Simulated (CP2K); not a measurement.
# PM6 run of BSiH2Cl2 (SMILES [SiH2]B(Cl)Cl)

Aim: the vertical ionisation energy of BSiH2Cl2 at PM6, from 2 runs. 

The results are computed with CP2K 2026.2.

4 further runs of the same task are left out: 2 that didn't finish, 2 set aside as unsound or not needed.

## Step 1: The structure to begin with

BSiH2Cl2: 6 atoms, total charge 0, spin state doublet. SMILES: `[SiH2]B(Cl)Cl`. The coordinates come from a GFN2-xTB relaxation.

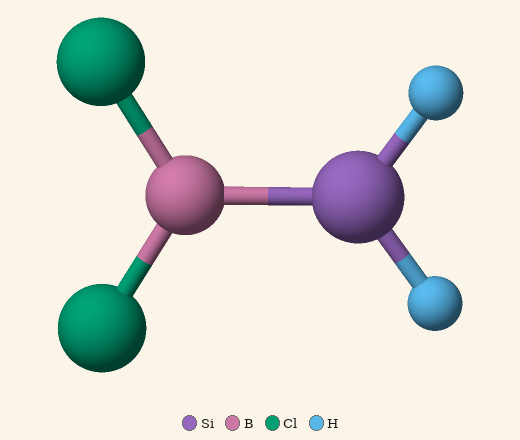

The structure, seen from a chosen angle (silicon purple, boron pink, chlorine teal, hydrogen blue).

## Step 2: A single-point energy at PM6

The input, qs.inp:

```
&GLOBAL
  PROJECT_NAME qs
  RUN_TYPE ENERGY
  PRINT_LEVEL MEDIUM
&END GLOBAL
&FORCE_EVAL
  METHOD QUICKSTEP
  &DFT
    CHARGE 0
    MULTIPLICITY 2
    UKS T
    &QS
      METHOD PM6
      EPS_DEFAULT 1.0E-10
      &SE
        &COULOMB
          CUTOFF [angstrom] 50
          RC_RANGE [angstrom] 0
        &END COULOMB
        &EXCHANGE
          CUTOFF [angstrom] 50
          RC_RANGE [angstrom] 0
        &END EXCHANGE
      &END SE
    &END QS
    &POISSON
      PERIODIC NONE
      POISSON_SOLVER ANALYTIC
    &END POISSON
    &SCF
      SCF_GUESS ATOMIC
      EPS_SCF 1.0E-07
      MAX_SCF 40
      &OT ON
        MINIMIZER DIIS
        PRECONDITIONER FULL_ALL
      &END OT
      &OUTER_SCF
        EPS_SCF 1.0E-07
        MAX_SCF 10
      &END OUTER_SCF
    &END SCF
    &PRINT
      &MOMENTS
        PERIODIC F
        REFERENCE COM
        MAX_MOMENT 1
      &END MOMENTS
      &MO_CUBES
        NLUMO 1
        NHOMO -1
        WRITE_CUBE F
      &END MO_CUBES
      &HIRSHFELD OFF
      &END HIRSHFELD
    &END PRINT
  &END DFT
  &SUBSYS
    &CELL
      ABC [angstrom] 11.9 13.8 13.4
      PERIODIC NONE
    &END CELL
    &COORD
      SCALED T
      Si   0.47231008   0.56734964   0.47090858
      B    0.51756723   0.44022428   0.50637724
      Cl   0.50198487   0.39567355   0.62847575
      Cl   0.57806975   0.36146558   0.41792575
      H    0.48196471   0.60992935   0.37152425
      H    0.42193025   0.63853442   0.53792276
    &END COORD
  &END SUBSYS
&END FORCE_EVAL
```

The run is started by

```console
$ OMP_NUM_THREADS=1 cp2k.psmp -i qs.inp > qs.out 2>&1
```

Output:

```text
CP2K| version string:                                       CP2K version 2026.2
 CP2K| Input file name                                                    qs.inp

 GLOBAL| Basis set file name                                           BASIS_SET
 GLOBAL| Potential file name                                           POTENTIAL
 GLOBAL| Coordinate file name                                      __STD_INPUT__
 GLOBAL| Method name                                                        CP2K
 GLOBAL| Project name                                                         qs
 GLOBAL| Run type                                                         ENERGY
 GLOBAL| FFT library                                                       FFTW3
 GLOBAL| Diagonalization library                                       ScaLAPACK
 GLOBAL| Global print level                                               MEDIUM
 GLOBAL| Total number of message passing processes                             1
 GLOBAL| Number of threads for this process                                    1
 GLOBAL| CPU model name           Intel(R) Xeon(R) Platinum 8259CL CPU @ 2.50GHz

 CELL| Volume [angstrom^3]:                                          2200.548000
 CELL| Vector a [angstrom]:      11.900     0.000     0.000   |a| =    11.900000
 CELL| Vector b [angstrom]:       0.000    13.800     0.000   |b| =    13.800000
 CELL| Vector c [angstrom]:       0.000     0.000    13.400   |c| =    13.400000
 CELL| Angle (b,c), alpha [degree]:                                    90.000000
 CELL| Angle (a,c), beta  [degree]:                                    90.000000
 CELL| Angle (a,b), gamma [degree]:                                    90.000000
 CELL| Numerically orthorhombic:                                             YES
 CELL| Periodicity                                                          NONE

 GENERATE|  Preliminary Number of Bonds generated:                             0
 GENERATE|  Achieved consistency in connectivity generation.

                                   2008 - 2015

 SEMIEMPIRICAL|                             Coulomb Integral cutoff/taper values
 SEMIEMPIRICAL| Cutoff [a.u.]                                             94.486
 SEMIEMPIRICAL| Taper  [a.u.]                                             94.486
 SEMIEMPIRICAL| Range  [a.u.]                                              0.000

 SEMIEMPIRICAL|                            Exchange Integral cutoff/taper values
 SEMIEMPIRICAL| Cutoff [a.u.]                                             94.486
 SEMIEMPIRICAL| Taper  [a.u.]                                             94.486
 SEMIEMPIRICAL| Range  [a.u.]                                              0.000

 ATOMIC KIND INFORMATION

  1. Atomic kind: Si                                    Number of atoms:       1

     Orbital Basis Set                                            Silicon_STO-6G

       Number of orbital shell sets:                                           3
       Number of orbital shells:                                               3
       Number of primitive Cartesian functions:                               18
       Number of Cartesian basis functions:                                   10
       Number of spherical basis functions:                                    9
       Norm type:                                                              2

     AE Potential information for                                        Silicon
       Gaussian exponent of the core charge distribution:               1.623245
       Electronic configuration (s p d ...):                       2   2   0   0

  2. Atomic kind: B                                     Number of atoms:       1

     Orbital Basis Set                                              Boron_STO-6G

       Number of orbital shell sets:                                           2
       Number of orbital shells:                                               2
       Number of primitive Cartesian functions:                               12
       Number of Cartesian basis functions:                                    4
       Number of spherical basis functions:                                    4
       Norm type:                                                              2

     AE Potential information for                                          Boron
       Gaussian exponent of the core charge distribution:               2.974420
       Electronic configuration (s p d ...):                       2   1   0   0

  3. Atomic kind: Cl                                    Number of atoms:       2

     Orbital Basis Set                                           Chlorine_STO-6G

       Number of orbital shell sets:                                           3
       Number of orbital shells:                                               3
       Number of primitive Cartesian functions:                               18
       Number of Cartesian basis functions:                                   10
       Number of spherical basis functions:                                    9
       Norm type:                                                              2

     AE Potential information for                                       Chlorine
       Gaussian exponent of the core charge distribution:               2.040608
       Electronic configuration (s p d ...):                       2   5   0   0

  4. Atomic kind: H                                     Number of atoms:       2

     Orbital Basis Set                                           Hydrogen_STO-6G

       Number of orbital shell sets:                                           1
       Number of orbital shells:                                               1
       Number of primitive Cartesian functions:                                6
       Number of Cartesian basis functions:                                    1
       Number of spherical basis functions:                                    1
       Norm type:                                                              2

     AE Potential information for                                       Hydrogen
       Gaussian exponent of the core charge distribution:              12.500000
       Electronic configuration (s p d ...):                       1   0   0   0

 MOLECULE KIND INFORMATION

 All atoms are their own molecule, skipping detailed information

 TOTAL NUMBERS AND MAXIMUM NUMBERS

  Total number of            - Atomic kinds:                                   4
                             - Atoms:                                          6
                             - Shell sets:                                    13
                             - Shells:                                        13
                             - Primitive Cartesian functions:                 78
                             - Cartesian basis functions:                     36
                             - Spherical basis functions:                     33

  Maximum angular momentum of the orbital basis functions:                     2

 MODULE QUICKSTEP: ATOMIC COORDINATES IN ANGSTROM

   Atom Kind Element         X             Y             Z       Z(eff)     Mass
      1    1 Si   14      5.620490      7.829425      6.310175   4.0000  28.0855
      2    2 B     5      6.159050      6.075095      6.785455   3.0000  10.8110
      3    3 Cl   17      5.973620      5.460295      8.421575   7.0000  35.4530
      4    3 Cl   17      6.879030      4.988225      5.600205   7.0000  35.4530
      5    4 H     1      5.735380      8.417025      4.978425   1.0000   1.0079
      6    4 H     1      5.020970      8.811775      7.208165   1.0000   1.0079

 SCF PARAMETERS         Density guess:                                    ATOMIC
                        --------------------------------------------------------
                        max_scf:                                              40
                        max_scf_history:                                       0
                        max_diis:                                              4
                        --------------------------------------------------------
                        eps_scf:                                        1.00E-07
                        eps_scf_history:                                0.00E+00
                        eps_diis:                                       0.00E+00
                        eps_eigval:                                     1.00E-05
                        --------------------------------------------------------
                        level_shift [a.u.]:                             0.000000
                        --------------------------------------------------------
                        Outer loop SCF in use
                        No variables optimised in outer loop
                        eps_scf                                         1.00E-07
                        max_scf                                               10
                        No outer loop optimization
                        step_size                                       5.00E-01

 PW_GRID| Information for grid number                                          1
 PW_GRID| Cutoff [a.u.]                                                      1.0
 PW_GRID| spherical cutoff:                                                   NO
 PW_GRID|   Bounds   1             -6       5                Points:          12
 PW_GRID|   Bounds   2             -6       5                Points:          12
 PW_GRID|   Bounds   3             -6       5                Points:          12
 PW_GRID| Volume element (a.u.^3)   8.594         Volume (a.u.^3)     14850.0342
 PW_GRID| Grid span                                                    FULLSPACE

 POISSON| Solver                                                        ANALYTIC
 POISSON| Periodicity                                                       NONE

 Extrapolation method: initial_guess

 Spin 1

 Number of electrons:                                                         12
 Number of occupied orbitals:                                                 12
 Number of molecular orbitals:                                                12

 Spin 2

 Number of electrons:                                                         11
 Number of occupied orbitals:                                                 11
 Number of molecular orbitals:                                                11

 Number of orbital functions:                                                 33
 Number of independent orbital functions:                                     33

 SCF WAVEFUNCTION OPTIMIZATION

  ----------------------------------- OT ---------------------------------------
  Minimizer      : DIIS                : direct inversion
                                         in the iterative subspace
                                         using   7 DIIS vectors
                                         safer DIIS on
  Preconditioner : FULL_ALL            : diagonalization, state selective
  Precond_solver : DEFAULT
  stepsize       :    0.15000000                  energy_gap     :    0.08000000
  eps_taylor     :   0.10000E-15                  max_taylor     :             4
  ----------------------------------- OT ---------------------------------------

  Step     Update method      Time    Convergence         Total energy    Change
  ------------------------------------------------------------------------------
     1 OT DIIS     0.15E+00    0.0     0.12095901       -21.9113866872 -2.19E+01
     2 OT DIIS     0.15E+00    0.0     0.08920373       -23.3493500257 -1.44E+00
     3 OT DIIS     0.15E+00    0.0     0.04969727       -23.9840661298 -6.35E-01
     4 OT DIIS     0.15E+00    0.0     0.03698856       -24.1535327584 -1.69E-01
     5 OT DIIS     0.15E+00    0.0     0.03034879       -24.2589151013 -1.05E-01
     6 OT DIIS     0.15E+00    0.0     0.02210533       -24.2756240476 -1.67E-02
[... 32 lines of this table left out ...]
    39 OT DIIS     0.15E+00    0.0     0.00002612       -24.3613307826 -2.51E-07
    40 OT DIIS     0.15E+00    0.0     0.00002342       -24.3613310551 -2.72E-07

  Leaving inner SCF loop after reaching    40 steps.

  Core-core repulsion energy [eV]:                            940.54315428475388
  Core Hamiltonian energy [eV]:                             -1022.86532099518490
  Two-electron integral energy [eV]:                        -1161.16672777351960
  Electronic energy [eV]:                                   -1603.44868488194470

  Total energy [eV]:                                         -662.90553059719082

  Atomic reference energy [eV]:                               663.89532618990791
  Heat of formation [kcal/mol]:                                22.82523041809323

  outer SCF iter =    1 RMS gradient =   0.23E-04 energy =        -24.3613310551

  ----------------------------------- OT ---------------------------------------
  Minimizer      : DIIS                : direct inversion
                                         in the iterative subspace
                                         using   7 DIIS vectors
                                         safer DIIS on
  Preconditioner : FULL_ALL            : diagonalization, state selective
  Precond_solver : DEFAULT
  stepsize       :    0.15000000                  energy_gap     :    0.08000000
  eps_taylor     :   0.10000E-15                  max_taylor     :             4
  ----------------------------------- OT ---------------------------------------

  Step     Update method      Time    Convergence         Total energy    Change
  ------------------------------------------------------------------------------
     1 OT DIIS     0.15E+00    0.1     0.00002499       -24.3613312966 -2.41E-07
     2 OT DIIS     0.15E+00    0.0     0.00002295       -24.3613313647 -6.81E-08
     3 OT DIIS     0.15E+00    0.0     0.00001641       -24.3613316551 -2.90E-07
     4 OT DIIS     0.15E+00    0.0     0.00001138       -24.3613320011 -3.46E-07
     5 OT DIIS     0.15E+00    0.0     0.00000654       -24.3613322139 -2.13E-07
     6 OT DIIS     0.15E+00    0.0     0.00000319       -24.3613322679 -5.40E-08
[... 6 lines of this table left out ...]
    13 OT DIIS     0.15E+00    0.0     0.00000012       -24.3613322779 -7.99E-12
    14 OT DIIS     0.15E+00    0.0     0.00000009       -24.3613322779 -2.88E-12

  *** SCF run converged in    14 steps ***

  Core-core repulsion energy [eV]:                            940.54315428475388
  Core Hamiltonian energy [eV]:                             -1022.86852077952801
  Two-electron integral energy [eV]:                        -1161.16039475192247
  Electronic energy [eV]:                                   -1603.44871815548936

  Total energy [eV]:                                         -662.90556387073548

  Atomic reference energy [eV]:                               663.89532618990791
  Heat of formation [kcal/mol]:                                22.82446311186449

  outer SCF iter =    2 RMS gradient =   0.86E-07 energy =        -24.3613322779
  outer SCF loop converged in   2 iterations or   54 steps

 POPULATION ANALYSIS

 # Atom  Element  Kind  Atomic population (alpha,beta)   Net charge  Spin moment
      1     Si       1           2.352871     1.503928     0.143201     0.848943
      2     B        2           1.530968     1.399606     0.069426     0.131362
      3     Cl       3           3.579640     3.546918    -0.126558     0.032721
      4     Cl       3           3.581601     3.549163    -0.130764     0.032438
      5     H        4           0.477378     0.500125     0.022498    -0.022747
      6     H        4           0.477543     0.500260     0.022197    -0.022718
 # Total charge and spin        12.000000    11.000000    -0.000000

 SE_DIPOLE| Dipole type                                             non-periodic
 SE_DIPOLE| Moment [a.u.]           0.29123196      -0.91149314       0.23592006
 SE_DIPOLE| Moment [Debye]          0.74023775      -2.31678425       0.59964893
 SE_DIPOLE| Derivative [a.u.]       0.00000000       0.00000000       0.00000000

 *** WARNING in qs_scf_post_se.F:140 :: Printing of MO cube files not ***
 *** implemented for Semi-Empirical method.                           ***

 ENERGY| Total FORCE_EVAL ( QS ) energy [hartree]            -24.361332277888373

 MEMORY| Estimated peak process memory [MiB]                                 189

 -------------------------------------------------------------------------------
 ----                             MULTIGRID INFO                            ----
 -------------------------------------------------------------------------------
 total grid count     :          2970              cutoff [a.u.]            1.00

 -------------------------------------------------------------------------------
 -                                                                             -
 -                                T I M I N G                                  -
 -                                                                             -
 -------------------------------------------------------------------------------
 SUBROUTINE                       CALLS  ASD         SELF TIME        TOTAL TIME
                                MAXIMUM       AVERAGE  MAXIMUM  AVERAGE  MAXIMUM
 CP2K                                 1  1.0    0.007    0.007    1.562    1.562
 qs_energies                          1  2.0    0.000    0.000    1.545    1.545
 scf_env_do_scf                       1  3.0    0.000    0.000    1.536    1.536
 scf_env_do_scf_inner_loop           54  4.0    0.004    0.004    1.491    1.491
 qs_scf_new_mos                      54  5.0    0.000    0.000    1.371    1.371
 qs_scf_loop_do_ot                   54  6.0    0.001    0.001    1.370    1.370
 ot_scf_mini                         54  7.0    0.002    0.002    1.309    1.309
 dbcsr_multiply_generic            2243 10.2    0.072    0.072    1.196    1.196
 ot_mini                             54  8.0    0.001    0.001    0.900    0.900
 qs_ot_get_derivative               108  9.0    0.001    0.001    0.707    0.707
 make_m2s                          4486 11.2    0.038    0.038    0.587    0.587
 qs_ot_get_derivative_diag           78 10.0    0.002    0.002    0.438    0.438
 make_images                       4486 12.2    0.078    0.078    0.362    0.362
 qs_ot_get_p                        112  7.9    0.001    0.001    0.292    0.292
 multiply_cannon                   2243 11.2    0.142    0.142    0.272    0.272
 -------------------------------------------------------------------------------

 -------------------------------------------------------------------------------
```

Run time: 2.7 s. Hardware: 1 thread of Intel Xeon Platinum 8259CL at 2.50GHz (Skylake/Cascade Lake), shared host; peak memory 0.19 GiB.

[end of part 1 of 2]
